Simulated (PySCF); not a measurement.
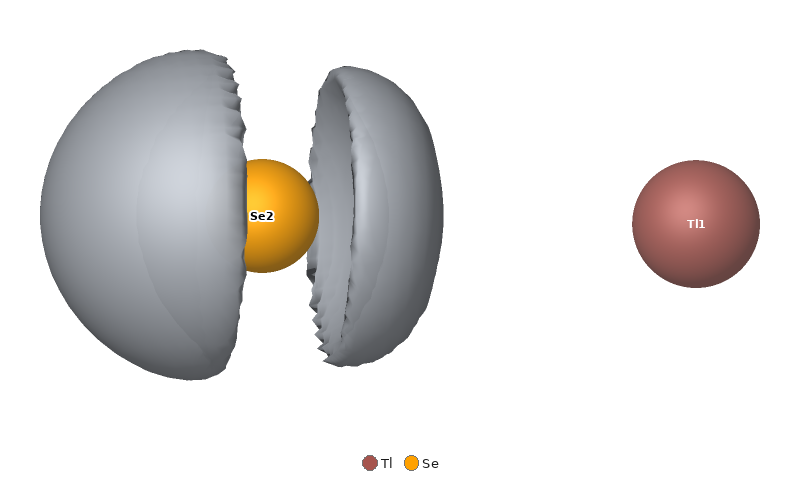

Figure 1: TlSe (charge +1, triplet). Isosurface of the ELF at 0.8 (grey), seen from one side. Core shells and regions of very low density are left out.

Core potentials replace the inner electrons of Tl.

Method: PBE0/def2-SVP, non-relativistic Hamiltonian with scalar-relativistic core potentials where named, at a bond length of 3.287 Å (PySCF 2.14.0).

```xyz
2

Tl    0.0000    0.0000   -0.9221
Se    0.0000    0.0000    2.3649
```

> Where are the electrons localised?

The ELF exceeds this value in one lobe on Se, pointing away from the bonds (non-bonding electrons, which may merge into one lobe) and one region wrapped around Se (its valence shell).

Values along some short contacts:
Tl–Se (3.29 Å): the ELF peaks at about 0.90 in the valence shell of Se, 1.2 Å from its nucleus, and drops to about 0.15 between the two atoms.
